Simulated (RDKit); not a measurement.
# Geometry relaxation of C2H5FSi

C2H5FSi, SMILES C=C(F)[SiH3], computed with MMFF94 (RDKit 2026.09.1).

The geometry comes from this level: GFN2-xTB.

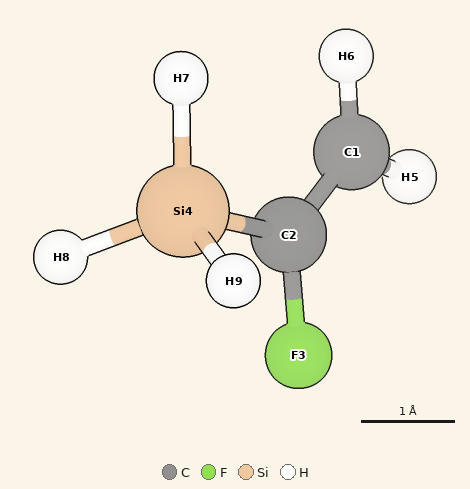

Fig. 1: The structure as given in the input (ball-and-stick view, seen at a tilt; atoms are numbered from 1 in the order of the input).

### Input (job.py)
```python
import json
import numpy as np
from rdkit import Chem
from rdkit.Chem import AllChem

mol = Chem.MolFromMolFile("mol.sdf", removeHs=False)
symbols = [a.GetSymbol() for a in mol.GetAtoms()]
start = mol.GetConformer().GetPositions().copy()

props = AllChem.MMFFGetMoleculeProperties(mol, mmffVariant="MMFF94")
ff = AllChem.MMFFGetMoleculeForceField(mol, props)
e0 = ff.CalcEnergy()
print(f"start   E = {e0:.5f} kcal/mol")
path, flag, n = [], 1, 0
while flag and n < 2000:
    flag = ff.Minimize(maxIts=20, forceTol=0.0001)
    n += 20
    path.append((n, ff.CalcEnergy(), mol.GetConformer().GetPositions().tolist()))
    print(f"{n:5d}   E = {path[-1][1]:.5f} kcal/mol")
print("converged" if flag == 0 else "iteration limit reached")
final = mol.GetConformer().GetPositions()
for a, p in zip(symbols, final):
    print(f"{a:<2} {p[0]:11.5f} {p[1]:11.5f} {p[2]:11.5f}")
print(f"energy gained {e0 - path[-1][1]:.4f} kcal/mol")
json.dump(dict(symbols=symbols, start=start.tolist(), start_energy=e0, energy=path[-1][1], final=final.tolist(), path=path, success=flag == 0), open("results.json", "w"))
```

### File mol.sdf
```

     RDKit          3D

  9  8  0  0  0  0  0  0  0  0999 V2000
    0.4196    1.2290   -0.9086 C   0  0  0  0  0  0  0  0  0  0  0  0
    0.6030    0.2412   -0.0496 C   0  0  0  0  0  0  0  0  0  0  0  0
    1.8614    0.0400    0.4312 F   0  0  0  0  0  0  0  0  0  0  0  0
   -0.6665   -0.9846    0.6448 Si  0  0  0  0  0  4  0  0  0  0  0  0
    1.2248    1.8682   -1.2327 H   0  0  0  0  0  0  0  0  0  0  0  0
   -0.5581    1.4200   -1.3083 H   0  0  0  0  0  0  0  0  0  0  0  0
   -1.9535   -0.6529    0.0363 H   0  0  0  0  0  0  0  0  0  0  0  0
   -0.2325   -2.3352    0.2879 H   0  0  0  0  0  0  0  0  0  0  0  0
   -0.6982   -0.8258    2.0990 H   0  0  0  0  0  0  0  0  0  0  0  0
  2  1  2  0
  3  2  1  0
  4  2  1  0
  5  1  1  0
  6  1  1  0
  7  4  1  0
  8  4  1  0
  9  4  1  0
M  END
$$$$
```

Hardware: 1 thread of Intel Xeon @ 2.50GHz (Skylake/Cascade Lake), 64 GiB of memory available, shared host.

Launched with:
```bash
python job.py
```

### Log
```
start   E = 21.33493 kcal/mol
   20   E = 19.45856 kcal/mol
   40   E = 19.45801 kcal/mol
   60   E = 19.45801 kcal/mol
   80   E = 19.45801 kcal/mol
  100   E = 19.45801 kcal/mol
  120   E = 19.45801 kcal/mol
converged
C      0.40348     1.21353    -0.90045
C      0.63341     0.22525    -0.02675
F      1.90403     0.07444     0.41717
Si    -0.62254    -0.94716     0.62545
H      1.22137     1.85134    -1.22140
H     -0.57990     1.41445    -1.31354
H     -1.95707    -0.65097     0.03831
H     -0.26810    -2.34798     0.27834
H     -0.73469    -0.83299     2.10288
energy gained 1.8769 kcal/mol
```

### Trajectory as extended XYZ (Å, eV, eV/Å), 6 frames, from step=20 to step=120
```
9
Properties=species:S:1:pos:R:3 step=20 energy=0.84380
C     0.4037    1.2134   -0.9000
C     0.6341    0.2247   -0.0268
F     1.9050    0.0720    0.4153
Si   -0.6228   -0.9469    0.6251
H     1.2201    1.8526   -1.2219
H    -0.5804    1.4154   -1.3104
H    -1.9566   -0.6518    0.0356
H    -0.2671   -2.3482    0.2813
H    -0.7361   -0.8314    2.1017
9
Properties=species:S:1:pos:R:3 step=40 energy=0.84378
C     0.4033    1.2140   -0.8998
C     0.6335    0.2248   -0.0273
F     1.9045    0.0727    0.4151
Si   -0.6225   -0.9473    0.6253
H     1.2213    1.8515   -1.2212
H    -0.5804    1.4160   -1.3115
H    -1.9566   -0.6524    0.0365
H    -0.2671   -2.3484    0.2804
H    -0.7361   -0.8309    2.1025
9
Properties=species:S:1:pos:R:3 step=60 energy=0.84378
C     0.4034    1.2138   -0.9001
C     0.6335    0.2250   -0.0271
F     1.9043    0.0735    0.4159
Si   -0.6225   -0.9473    0.6254
H     1.2214    1.8514   -1.2212
H    -0.5802    1.4154   -1.3125
H    -1.9568   -0.6519    0.0373
H    -0.2676   -2.3482    0.2796
H    -0.7355   -0.8319    2.1027
9
Properties=species:S:1:pos:R:3 step=80 energy=0.84378
C     0.4034    1.2136   -0.9003
C     0.6334    0.2252   -0.0268
F     1.9041    0.0741    0.4168
Si   -0.6225   -0.9472    0.6254
H     1.2214    1.8513   -1.2214
H    -0.5800    1.4147   -1.3132
H    -1.9570   -0.6512    0.0380
H    -0.2678   -2.3480    0.2787
H    -0.7350   -0.8326    2.1028
9
Properties=species:S:1:pos:R:3 step=100 energy=0.84378
C     0.4035    1.2135   -0.9004
C     0.6334    0.2252   -0.0268
F     1.9040    0.0744    0.4171
Si   -0.6225   -0.9472    0.6254
H     1.2214    1.8514   -1.2214
H    -0.5799    1.4145   -1.3135
H    -1.9571   -0.6510    0.0383
H    -0.2681   -2.3480    0.2784
H    -0.7347   -0.8330    2.1029
9
Properties=species:S:1:pos:R:3 step=120 energy=0.84378
C     0.4035    1.2135   -0.9004
C     0.6334    0.2253   -0.0267
F     1.9040    0.0744    0.4172
Si   -0.6225   -0.9472    0.6254
H     1.2214    1.8513   -1.2214
H    -0.5799    1.4144   -1.3135
H    -1.9571   -0.6510    0.0383
H    -0.2681   -2.3480    0.2783
H    -0.7347   -0.8330    2.1029
```

### Key numbers

- outcome: converged
- total energy: 0.031008 hartree
- peak memory: 0.074 GiB

The RDKit run behind this (9 atoms in its input) took 0.24 s (wall time) on one thread of Intel Xeon Platinum 8259CL (Skylake/Cascade Lake). The machine was shared with other jobs.
